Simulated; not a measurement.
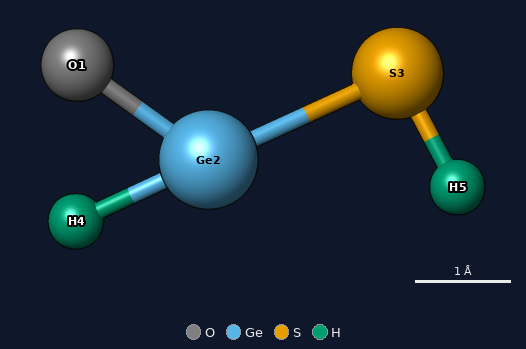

Fig. 1: The input geometry (ball-and-stick view, seen on its broad side; atoms are numbered from 1 in the order of the input). Sticks mark near contacts. Bond lengths as drawn: Ge–H 1.59 Å, Ge–O 1.70 Å, Ge–S 2.27 Å and H–S 1.36 Å.

Molecular dynamics of GeH2SO (part 1 of 3)

System: GeH2SO.
Method: RKS B3LYP/def2-SVP.

It belongs to a series of runs on one base structure; here: dynamics from the highest image of the converged band. Figures and captions count atoms from 1; the log counts them from 0 in places.

### Input
```yaml
crystal:
  periodic: [false, false, false]
  atoms:
    - { symbol: O, position_ang: [-1.734591, -0.892711, -0.170794] }
    - { symbol: Ge, position_ang: [-0.320028, -0.10679, 0.363719] }
    - { symbol: S, position_ang: [0.947533, 1.039229, -1.128016] }
    - { symbol: H, position_ang: [-0.722736, -1.4603, 1.087672] }
    - { symbol: H, position_ang: [1.879822, 1.346973, -0.19398] }
basis:
  gaussian: { orbitals: def2-SVP }
hamiltonian:
  xc: b3lyp
md:
  timestep: 0.5
  n_steps: 200
  ensemble: nve
  temperature: 300.0
  initial_velocities: maxwell_boltzmann
  seed: 5750
```

Launched with:
```bash
dft run input.yaml --threads 1 --pin off --max-ram 2048MiB --backend cpu --events-out ev --progress --plain --runs-dir out
```

### The program's output
```
Engine: dft, aarch64-unknown-linux-gnu
Functional definition: B3LYP
  parameter a0 = 0.2
  parameter ax = 0.72
  parameter ac = 0.81
  exchange = (1 - a0 - ax)*slater_x + ax*b88_x + a0*exact_x
  correlation = (1 - ac)*vwn_rpa_c + ac*lyp_c
760 factors; integrals over basis functions are off by at most 3.5e-4 eV
mean field evaluation 1: about -69409.2043 eV, gradient 7.1e1 eV
mean field evaluation 2: about -69252.9498 eV, gradient 1.9e2 eV
mean field evaluation 4: about -69417.9659 eV, gradient 3.0e1 eV
mean field evaluation 8: about -69420.4905 eV, gradient 6.2e-1 eV
mean field evaluation 16: about -69420.4977 eV, gradient 2.6e-4 eV
mean field -69420.49766255 eV, -2551.1562341955 hartree, gradient 8.7e-6 eV, S^2 0.000000; 0 other end points of the search recorded, 0 dependent functions left out
the calculation of the forces begins
reference -69420.49785383 eV, -2551.1562412249 hartree; 29, 29 occupied and 45, 45 virtual orbitals, 760 factors
md step     0: t =     0.00 fs  T =   300.0 K  F+E_penalty+E_count = -69420.49766255 eV  E_kin = 0.116334 eV  conserved = -69420.38132856 eV  (31 SCF iters)
these checks for a lower state are left out or cut short: starts, cluster_reference, orbital_swaps, neighbouring_geometries, increment
760 factors; integrals over basis functions are off by at most 3.5e-4 eV
mean field -69420.49648686 eV, -2551.1561909894 hartree, gradient 7.9e-5 eV, S^2 0.000000; 0 other end points of the search recorded, 0 dependent functions left out
the calculation of the forces begins
reference -69420.49667830 eV, -2551.1561980250 hartree; 29, 29 occupied and 45, 45 virtual orbitals, 760 factors
md step     1: t =     0.50 fs  T =   297.0 K  F+E_penalty+E_count = -69420.49648686 eV  E_kin = 0.115171 eV  conserved = -69420.38131607 eV  (31 SCF iters)
[... from here on the SCF iterations and repeated set-up lines of each step are left out, up to the last step ...]
md step     2: t =     1.00 fs  T =   288.5 K  F+E_penalty+E_count = -69420.49313892 eV  E_kin = 0.111874 eV  conserved = -69420.38126453 eV  (31 SCF iters)
md step     3: t =     1.50 fs  T =   276.6 K  F+E_penalty+E_count = -69420.48845548 eV  E_kin = 0.107271 eV  conserved = -69420.38118430 eV  (31 SCF iters)
md step     4: t =     2.00 fs  T =   264.6 K  F+E_penalty+E_count = -69420.48371161 eV  E_kin = 0.102614 eV  conserved = -69420.38109782 eV  (31 SCF iters)
md step     5: t =     2.50 fs  T =   256.0 K  F+E_penalty+E_count = -69420.48028649 eV  E_kin = 0.099259 eV  conserved = -69420.38102792 eV  (31 SCF iters)
md step     6: t =     3.00 fs  T =   253.5 K  F+E_penalty+E_count = -69420.47928108 eV  E_kin = 0.098285 eV  conserved = -69420.38099589 eV  (31 SCF iters)
md step     7: t =     3.50 fs  T =   258.4 K  F+E_penalty+E_count = -69420.48120687 eV  E_kin = 0.100199 eV  conserved = -69420.38100788 eV  (31 SCF iters)
md step     8: t =     4.00 fs  T =   270.4 K  F+E_penalty+E_count = -69420.48589318 eV  E_kin = 0.104840 eV  conserved = -69420.38105325 eV  (31 SCF iters)
md step     9: t =     4.50 fs  T =   287.6 K  F+E_penalty+E_count = -69420.49264855 eV  E_kin = 0.111539 eV  conserved = -69420.38110906 eV  (31 SCF iters)
md step    10: t =     5.00 fs  T =   308.1 K  F+E_penalty+E_count = -69420.50061091 eV  E_kin = 0.119462 eV  conserved = -69420.38114918 eV  (31 SCF iters)
md step    11: t =     5.50 fs  T =   330.1 K  F+E_penalty+E_count = -69420.50915092 eV  E_kin = 0.127998 eV  conserved = -69420.38115277 eV  (30 SCF iters)
md step    12: t =     6.00 fs  T =   353.5 K  F+E_penalty+E_count = -69420.51819785 eV  E_kin = 0.137089 eV  conserved = -69420.38110931 eV  (30 SCF iters)
md step    13: t =     6.50 fs  T =   380.1 K  F+E_penalty+E_count = -69420.52841592 eV  E_kin = 0.147399 eV  conserved = -69420.38101703 eV  (30 SCF iters)
md step    14: t =     7.00 fs  T =   413.5 K  F+E_penalty+E_count = -69420.54123975 eV  E_kin = 0.160360 eV  conserved = -69420.38087979 eV  (29 SCF iters)
md step    15: t =     7.50 fs  T =   459.3 K  F+E_penalty+E_count = -69420.55882238 eV  E_kin = 0.178121 eV  conserved = -69420.38070088 eV  (29 SCF iters)
md step    16: t =     8.00 fs  T =   524.8 K  F+E_penalty+E_count = -69420.58397731 eV  E_kin = 0.203496 eV  conserved = -69420.38048141 eV  (30 SCF iters)
md step    17: t =     8.50 fs  T =   618.8 K  F+E_penalty+E_count = -69420.62017194 eV  E_kin = 0.239958 eV  conserved = -69420.38021437 eV  (29 SCF iters)
md step    18: t =     9.00 fs  T =   752.3 K  F+E_penalty+E_count = -69420.67163083 eV  E_kin = 0.291745 eV  conserved = -69420.37988541 eV  (29 SCF iters)
md step    19: t =     9.50 fs  T =   938.9 K  F+E_penalty+E_count = -69420.74356496 eV  E_kin = 0.364091 eV  conserved = -69420.37947378 eV  (29 SCF iters)
md step    20: t =    10.00 fs  T =  1195.4 K  F+E_penalty+E_count = -69420.84251411 eV  E_kin = 0.463554 eV  conserved = -69420.37896009 eV  (29 SCF iters)
md step    21: t =    10.50 fs  T =  1543.0 K  F+E_penalty+E_count = -69420.97669776 eV  E_kin = 0.598350 eV  conserved = -69420.37834787 eV  (29 SCF iters)
md step    22: t =    11.00 fs  T =  2007.2 K  F+E_penalty+E_count = -69421.15606421 eV  E_kin = 0.778348 eV  conserved = -69420.37771609 eV  (32 SCF iters)
md step    23: t =    11.50 fs  T =  2614.8 K  F+E_penalty+E_count = -69421.39128588 eV  E_kin = 1.013961 eV  conserved = -69420.37732509 eV  (32 SCF iters)
md step    24: t =    12.00 fs  T =  3384.4 K  F+E_penalty+E_count = -69421.69019239 eV  E_kin = 1.312401 eV  conserved = -69420.37779110 eV  (32 SCF iters)
md step    25: t =    12.50 fs  T =  4303.9 K  F+E_penalty+E_count = -69422.04923605 eV  E_kin = 1.668974 eV  conserved = -69420.38026199 eV  (32 SCF iters)
md step    26: t =    13.00 fs  T =  5289.9 K  F+E_penalty+E_count = -69422.43766824 eV  E_kin = 2.051317 eV  conserved = -69420.38635158 eV  (31 SCF iters)
md step    27: t =    13.50 fs  T =  6137.3 K  F+E_penalty+E_count = -69422.77669687 eV  E_kin = 2.379920 eV  conserved = -69420.39677663 eV  (29 SCF iters)
md step    28: t =    14.00 fs  T =  6526.9 K  F+E_penalty+E_count = -69422.93703974 eV  E_kin = 2.530988 eV  conserved = -69420.40605162 eV  (30 SCF iters)
md step    29: t =    14.50 fs  T =  6274.3 K  F+E_penalty+E_count = -69422.82950689 eV  E_kin = 2.433066 eV  conserved = -69420.39644120 eV  (29 SCF iters)
md step    30: t =    15.00 fs  T =  5838.7 K  F+E_penalty+E_count = -69422.62920867 eV  E_kin = 2.264140 eV  conserved = -69420.36506902 eV  (30 SCF iters)
md step    31: t =    15.50 fs  T =  6123.3 K  F+E_penalty+E_count = -69422.73882749 eV  E_kin = 2.374496 eV  conserved = -69420.36433182 eV  (29 SCF iters)
md step    32: t =    16.00 fs  T =  7124.2 K  F+E_penalty+E_count = -69423.16045100 eV  E_kin = 2.762613 eV  conserved = -69420.39783806 eV  (29 SCF iters)
md step    33: t =    16.50 fs  T =  7872.3 K  F+E_penalty+E_count = -69423.46358083 eV  E_kin = 3.052724 eV  conserved = -69420.41085691 eV  (30 SCF iters)
md step    34: t =    17.00 fs  T =  7819.2 K  F+E_penalty+E_count = -69423.43466577 eV  E_kin = 3.032118 eV  conserved = -69420.40254789 eV  (30 SCF iters)
md step    35: t =    17.50 fs  T =  7130.1 K  F+E_penalty+E_count = -69423.15645316 eV  E_kin = 2.764925 eV  conserved = -69420.39152840 eV  (30 SCF iters)
md step    36: t =    18.00 fs  T =  6162.2 K  F+E_penalty+E_count = -69422.77393914 eV  E_kin = 2.389565 eV  conserved = -69420.38437385 eV  (28 SCF iters)
md step    37: t =    18.50 fs  T =  5175.4 K  F+E_penalty+E_count = -69422.38766010 eV  E_kin = 2.006910 eV  conserved = -69420.38075036 eV  (28 SCF iters)
md step    38: t =    19.00 fs  T =  4307.8 K  F+E_penalty+E_count = -69422.04967983 eV  E_kin = 1.670480 eV  conserved = -69420.37919969 eV  (28 SCF iters)
md step    39: t =    19.50 fs  T =  3619.5 K  F+E_penalty+E_count = -69421.78222297 eV  E_kin = 1.403561 eV  conserved = -69420.37866151 eV  (28 SCF iters)
md step    40: t =    20.00 fs  T =  3131.1 K  F+E_penalty+E_count = -69421.59271889 eV  E_kin = 1.214179 eV  conserved = -69420.37853964 eV  (28 SCF iters)
md step    41: t =    20.50 fs  T =  2847.1 K  F+E_penalty+E_count = -69421.48256452 eV  E_kin = 1.104031 eV  conserved = -69420.37853350 eV  (28 SCF iters)
md step    42: t =    21.00 fs  T =  2767.3 K  F+E_penalty+E_count = -69421.45160214 eV  E_kin = 1.073091 eV  conserved = -69420.37851097 eV  (26 SCF iters)
md step    43: t =    21.50 fs  T =  2892.5 K  F+E_penalty+E_count = -69421.50008819 eV  E_kin = 1.121642 eV  conserved = -69420.37844570 eV  (26 SCF iters)
md step    44: t =    22.00 fs  T =  3225.2 K  F+E_penalty+E_count = -69421.62906891 eV  E_kin = 1.250661 eV  conserved = -69420.37840824 eV  (26 SCF iters)
md step    45: t =    22.50 fs  T =  3766.7 K  F+E_penalty+E_count = -69421.83928205 eV  E_kin = 1.460665 eV  conserved = -69420.37861680 eV  (25 SCF iters)
md step    46: t =    23.00 fs  T =  4508.4 K  F+E_penalty+E_count = -69422.12783610 eV  E_kin = 1.748264 eV  conserved = -69420.37957167 eV  (26 SCF iters)
md step    47: t =    23.50 fs  T =  5411.4 K  F+E_penalty+E_count = -69422.48074578 eV  E_kin = 2.098449 eV  conserved = -69420.38229663 eV  (26 SCF iters)
md step    48: t =    24.00 fs  T =  6368.4 K  F+E_penalty+E_count = -69422.85812243 eV  E_kin = 2.469556 eV  conserved = -69420.38856689 eV  (31 SCF iters)
md step    49: t =    24.50 fs  T =  7143.4 K  F+E_penalty+E_count = -69423.17023719 eV  E_kin = 2.770079 eV  conserved = -69420.40015815 eV  (31 SCF iters)
md step    50: t =    25.00 fs  T =  7342.2 K  F+E_penalty+E_count = -69423.26066791 eV  E_kin = 2.847174 eV  conserved = -69420.41349349 eV  (30 SCF iters)
md step    51: t =    25.50 fs  T =  6634.4 K  F+E_penalty+E_count = -69422.98024797 eV  E_kin = 2.572697 eV  conserved = -69420.40755093 eV  (30 SCF iters)
md step    52: t =    26.00 fs  T =  5460.2 K  F+E_penalty+E_count = -69422.48110796 eV  E_kin = 2.117345 eV  conserved = -69420.36376299 eV  (30 SCF iters)
md step    53: t =    26.50 fs  T =  5173.5 K  F+E_penalty+E_count = -69422.35455968 eV  E_kin = 2.006195 eV  conserved = -69420.34836515 eV  (29 SCF iters)
md step    54: t =    27.00 fs  T =  6168.8 K  F+E_penalty+E_count = -69422.78571044 eV  E_kin = 2.392124 eV  conserved = -69420.39358604 eV  (30 SCF iters)
md step    55: t =    27.50 fs  T =  7192.2 K  F+E_penalty+E_count = -69423.20459653 eV  E_kin = 2.788993 eV  conserved = -69420.41560316 eV  (31 SCF iters)
md step    56: t =    28.00 fs  T =  7342.5 K  F+E_penalty+E_count = -69423.25342932 eV  E_kin = 2.847289 eV  conserved = -69420.40613989 eV  (31 SCF iters)
md step    57: t =    28.50 fs  T =  6744.2 K  F+E_penalty+E_count = -69423.00797829 eV  E_kin = 2.615259 eV  conserved = -69420.39271887 eV  (31 SCF iters)
md step    58: t =    29.00 fs  T =  5815.8 K  F+E_penalty+E_count = -69422.63980959 eV  E_kin = 2.255270 eV  conserved = -69420.38454004 eV  (31 SCF iters)
md step    59: t =    29.50 fs  T =  4852.6 K  F+E_penalty+E_count = -69422.26253318 eV  E_kin = 1.881739 eV  conserved = -69420.38079408 eV  (30 SCF iters)
md step    60: t =    30.00 fs  T =  3997.1 K  F+E_penalty+E_count = -69421.92942937 eV  E_kin = 1.550002 eV  conserved = -69420.37942734 eV  (27 SCF iters)
md step    61: t =    30.50 fs  T =  3302.1 K  F+E_penalty+E_count = -69421.65958866 eV  E_kin = 1.280486 eV  conserved = -69420.37910274 eV  (26 SCF iters)
md step    62: t =    31.00 fs  T =  2779.3 K  F+E_penalty+E_count = -69421.45687932 eV  E_kin = 1.077741 eV  conserved = -69420.37913869 eV  (26 SCF iters)
md step    63: t =    31.50 fs  T =  2426.0 K  F+E_penalty+E_count = -69421.31997836 eV  E_kin = 0.940746 eV  conserved = -69420.37923280 eV  (26 SCF iters)
md step    64: t =    32.00 fs  T =  2237.5 K  F+E_penalty+E_count = -69421.24693896 eV  E_kin = 0.867670 eV  conserved = -69420.37926847 eV  (27 SCF iters)
md step    65: t =    32.50 fs  T =  2211.9 K  F+E_penalty+E_count = -69421.23696465 eV  E_kin = 0.857744 eV  conserved = -69420.37922031 eV  (31 SCF iters)
md step    66: t =    33.00 fs  T =  2351.1 K  F+E_penalty+E_count = -69421.29082145 eV  E_kin = 0.911715 eV  conserved = -69420.37910690 eV  (31 SCF iters)
md step    67: t =    33.50 fs  T =  2660.2 K  F+E_penalty+E_count = -69421.41054266 eV  E_kin = 1.031555 eV  conserved = -69420.37898808 eV  (31 SCF iters)
md step    68: t =    34.00 fs  T =  3144.9 K  F+E_penalty+E_count = -69421.59852131 eV  E_kin = 1.219535 eV  conserved = -69420.37898634 eV  (30 SCF iters)
md step    69: t =    34.50 fs  T =  3807.1 K  F+E_penalty+E_count = -69421.85566235 eV  E_kin = 1.476317 eV  conserved = -69420.37934575 eV  (27 SCF iters)
md step    70: t =    35.00 fs  T =  4634.6 K  F+E_penalty+E_count = -69422.17774999 eV  E_kin = 1.797213 eV  conserved = -69420.38053703 eV  (27 SCF iters)
md step    71: t =    35.50 fs  T =  5583.4 K  F+E_penalty+E_count = -69422.54852583 eV  E_kin = 2.165117 eV  conserved = -69420.38340863 eV  (27 SCF iters)
md step    72: t =    36.00 fs  T =  6545.7 K  F+E_penalty+E_count = -69422.92753801 eV  E_kin = 2.538292 eV  conserved = -69420.38924613 eV  (26 SCF iters)
md step    73: t =    36.50 fs  T =  7308.2 K  F+E_penalty+E_count = -69423.23296948 eV  E_kin = 2.833961 eV  conserved = -69420.39900805 eV  (29 SCF iters)
md step    74: t =    37.00 fs  T =  7540.7 K  F+E_penalty+E_count = -69423.33360557 eV  E_kin = 2.924115 eV  conserved = -69420.40949074 eV  (29 SCF iters)
md step    75: t =    37.50 fs  T =  6964.1 K  F+E_penalty+E_count = -69423.10690646 eV  E_kin = 2.700536 eV  conserved = -69420.40637013 eV  (29 SCF iters)
md step    76: t =    38.00 fs  T =  5826.6 K  F+E_penalty+E_count = -69422.63639504 eV  E_kin = 2.259431 eV  conserved = -69420.37696365 eV  (29 SCF iters)
md step    77: t =    38.50 fs  T =  5064.2 K  F+E_penalty+E_count = -69422.32249213 eV  E_kin = 1.963810 eV  conserved = -69420.35868194 eV  (26 SCF iters)
md step    78: t =    39.00 fs  T =  5187.6 K  F+E_penalty+E_count = -69422.39460780 eV  E_kin = 2.011653 eV  conserved = -69420.38295510 eV  (26 SCF iters)
md step    79: t =    39.50 fs  T =  5548.0 K  F+E_penalty+E_count = -69422.55409060 eV  E_kin = 2.151393 eV  conserved = -69420.40269733 eV  (27 SCF iters)
md step    80: t =    40.00 fs  T =  5434.6 K  F+E_penalty+E_count = -69422.50707957 eV  E_kin = 2.107429 eV  conserved = -69420.39965082 eV  (28 SCF iters)
md step    81: t =    40.50 fs  T =  4802.7 K  F+E_penalty+E_count = -69422.25247754 eV  E_kin = 1.862380 eV  conserved = -69420.39009743 eV  (27 SCF iters)
md step    82: t =    41.00 fs  T =  3923.5 K  F+E_penalty+E_count = -69421.90466976 eV  E_kin = 1.521436 eV  conserved = -69420.38323422 eV  (26 SCF iters)
md step    83: t =    41.50 fs  T =  3033.0 K  F+E_penalty+E_count = -69421.55593448 eV  E_kin = 1.176136 eV  conserved = -69420.37979886 eV  (27 SCF iters)
md step    84: t =    42.00 fs  T =  2258.8 K  F+E_penalty+E_count = -69421.25440425 eV  E_kin = 0.875923 eV  conserved = -69420.37848165 eV  (27 SCF iters)
md step    85: t =    42.50 fs  T =  1651.7 K  F+E_penalty+E_count = -69421.01868564 eV  E_kin = 0.640496 eV  conserved = -69420.37819013 eV  (28 SCF iters)
md step    86: t =    43.00 fs  T =  1223.3 K  F+E_penalty+E_count = -69420.85265070 eV  E_kin = 0.474353 eV  conserved = -69420.37829786 eV  (29 SCF iters)
md step    87: t =    43.50 fs  T =   969.4 K  F+E_penalty+E_count = -69420.75439122 eV  E_kin = 0.375901 eV  conserved = -69420.37849009 eV  (28 SCF iters)
md step    88: t =    44.00 fs  T =   882.5 K  F+E_penalty+E_count = -69420.72084015 eV  E_kin = 0.342219 eV  conserved = -69420.37862089 eV  (30 SCF iters)
md step    89: t =    44.50 fs  T =   957.5 K  F+E_penalty+E_count = -69420.74993955 eV  E_kin = 0.371306 eV  conserved = -69420.37863375 eV  (30 SCF iters)
md step    90: t =    45.00 fs  T =  1193.9 K  F+E_penalty+E_count = -69420.84148030 eV  E_kin = 0.462953 eV  conserved = -69420.37852728 eV  (28 SCF iters)
```

Run time: the B3LYP/def2-SVP dynamics run behind this (5 atoms in its input) needed 6.7 min on one thread of Arm Neoverse V2, with a peak memory of 0.14 GiB. The host was shared, so the time is rough. The program was a development build.
